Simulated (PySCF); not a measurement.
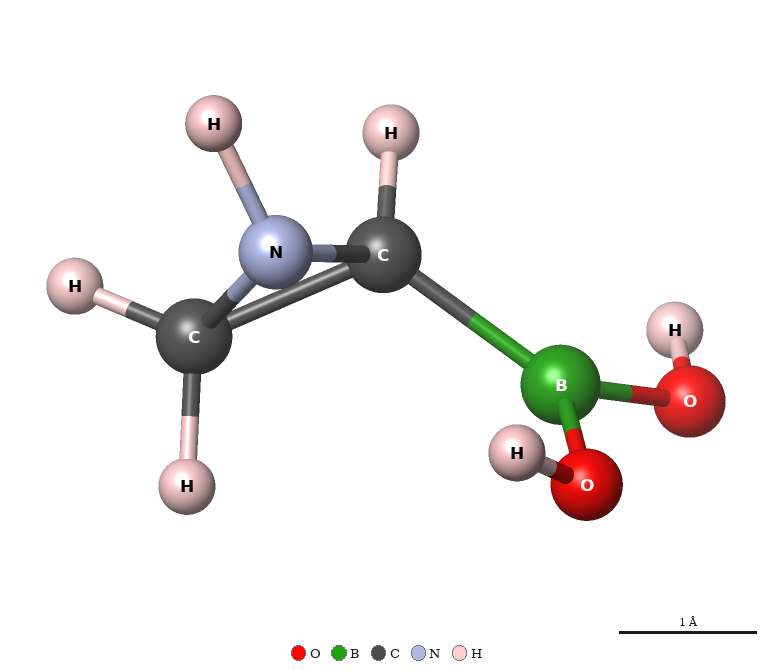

Every bond is drawn as one stick, whatever its order.

Geometry: a frame of a GFN2-xTB molecular-dynamics simulation, not a minimum.

Question: Count the atoms of each element.

Answer: C₂H₆BNO₂, 12 atoms: 2 carbon, 6 hydrogen, 1 boron, 1 nitrogen and 2 oxygen.

Question: Describe its rings.

Answer: Independent rings (smallest set): 1 of 3 members.

The PBE0/pcSseg-1 NMR shielding run behind this (12 atoms in its input) took 22 s on one thread (processor not recorded).
